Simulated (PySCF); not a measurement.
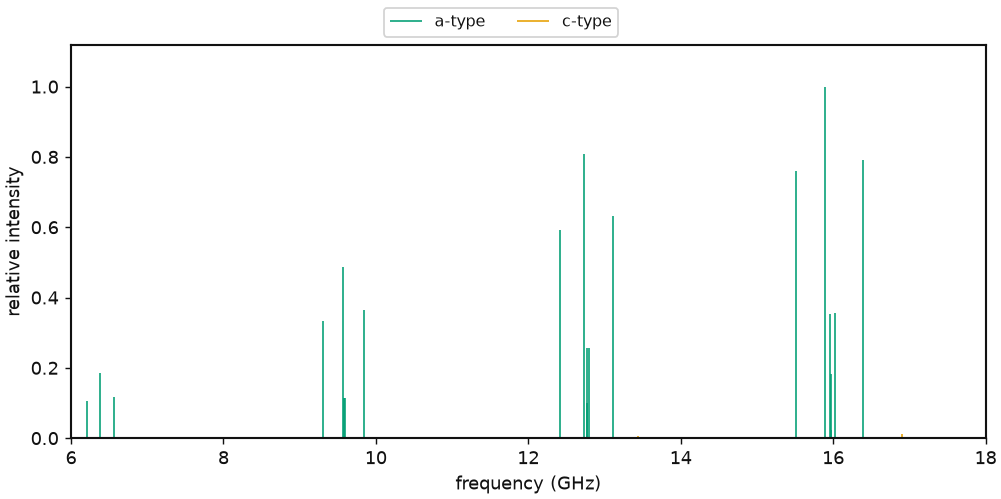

C₅H₈Si, SMILES C#CC1C[SiH2]C1. Simulated rotational absorption lines between 6 and 18 GHz at 1.5 K: rigid rotor with the equilibrium constants and dipole of one optimised conformer (PBE0-D3(BJ)/def2-SVP, PySCF 2.14.0), commonest isotopes; no centrifugal distortion, hyperfine structure, internal rotation or nuclear-spin weights; lines within 1 MHz of each other are summed. Lines of different type are drawn apart.

What are the rotational constants, and what kind of rotor is it?

Rotational constants A, B, C = 8.390, 1.684, 1.508 GHz; Ray's κ = −0.95, a near-prolate asymmetric top.

Assign the strongest lines, as J(Ka,Kc).

```csv
GHz,upper,lower,type,relative intensity
15.89,"5(0,5)","4(0,4)",a,1.00
12.73,"4(0,4)","3(0,3)",a,0.81
16.39,"5(1,4)","4(1,3)",a,0.79
15.51,"5(1,5)","4(1,4)",a,0.76
```

Known limits of this run: coarse grid, loose stop and no frequency check, small forces are noise and the end may be a saddle.

Cost: the PBE0-D3(BJ)/def2-SVP geometry optimisation behind this (14 atoms in its input) needed 2.1 min on one thread of Arm Neoverse N1, with a peak memory of 0.5 GiB. The host was shared with other jobs.
